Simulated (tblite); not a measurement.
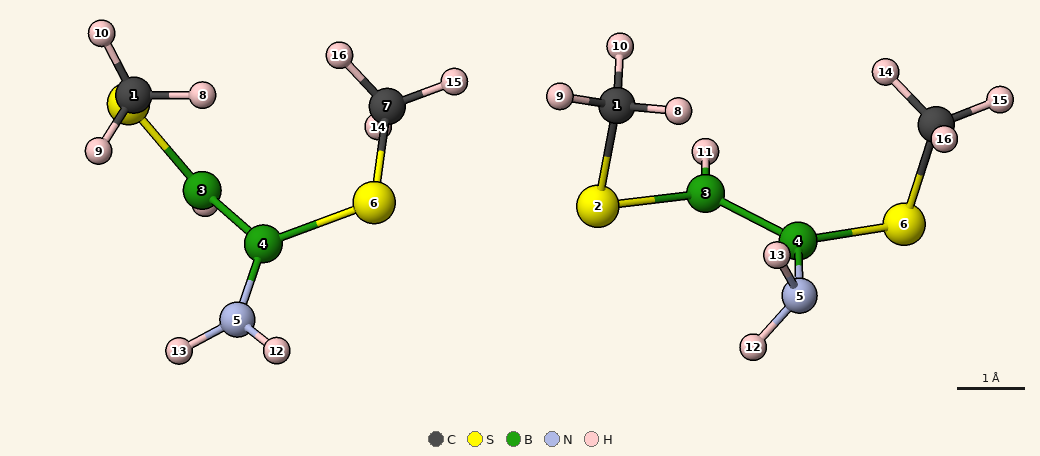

Two geometries of C$_{2}$H$_{9}$B$_{2}$NS$_{2}$, drawn at one scale. One is the start of a relaxation, the other its converged end. A ball-and-stick model, seen at a tilt.

Theory: tblite, GFN2-xTB geometry optimisation, gas phase. 

Which one is relaxed?

The left one is the relaxed one. The largest move after the best rigid fit is that of H13, 2.13 Å. Largest moves by element: H 2.13 Å, S 1.90 Å, N 0.74 Å, C 0.60 Å, B 0.52 Å. Among the contacts that change: S2–B3 1.900 → 1.760 Å, B4–N5 1.526 → 1.392 Å, B4–S6 1.881 → 1.832 Å, N5–H12 1.050 → 1.007 Å. Bond angles that change, for instance: B4–N5–H13 108.0° → 124.2°, B4–N5–H12 107.1° → 123.1°, C1–S2–B3 93.3° → 104.7°. Groups turn about C1–S2 by about 105°, S2–B3 by about 95°, B4–S6 by about 90°. Over 191 geometry steps the energy falls by 269.6 kJ/mol.

Time and hardware: the GFN2-xTB geometry optimisation behind this (16 atoms in its input) took 2.2 s on one thread of Arm Neoverse N1, with a peak memory of 0.18 GiB. The host was shared, so the time is rough.
